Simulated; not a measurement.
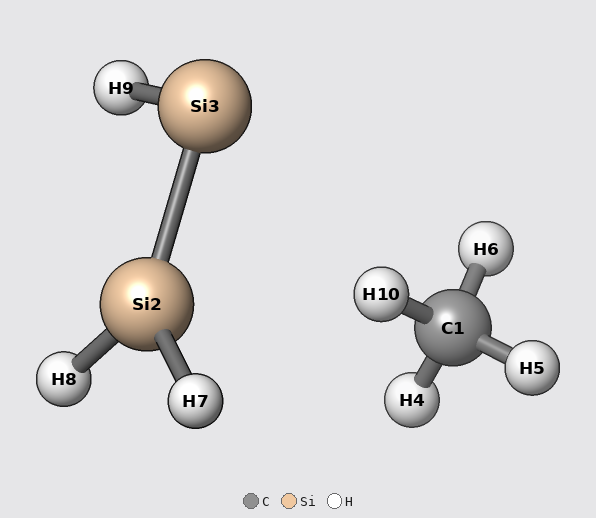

The atoms are numbered. The species has charge −1 and is a spin singlet. The geometry was computed by an optimisation with PBE-D4/def2-SVPD. No frequency run is at hand to confirm it as a minimum.

> How are the neighbours of atom 3 arranged?

Si3 has 2 neighbours (Si2 at 2.22, H9 at 1.56 Å); the arrangement is bent.

> Describe the coordination of atom 1.

C1 has 4 neighbours (H4 at 1.11, H5 at 1.11, H6 at 1.11, H10 at 1.11 Å); the arrangement is tetrahedral.

> How are the neighbours of atom 2 arranged?

Si2 has 3 neighbours (Si3 at 2.22, H7 at 1.53, H8 at 1.53 Å); the arrangement is trigonal planar.

The run behind this (10 atoms in its input) took 1.8 min (wall time) on 2 threads of Intel Xeon Platinum 8175M. The host was shared, and the program was a development build.
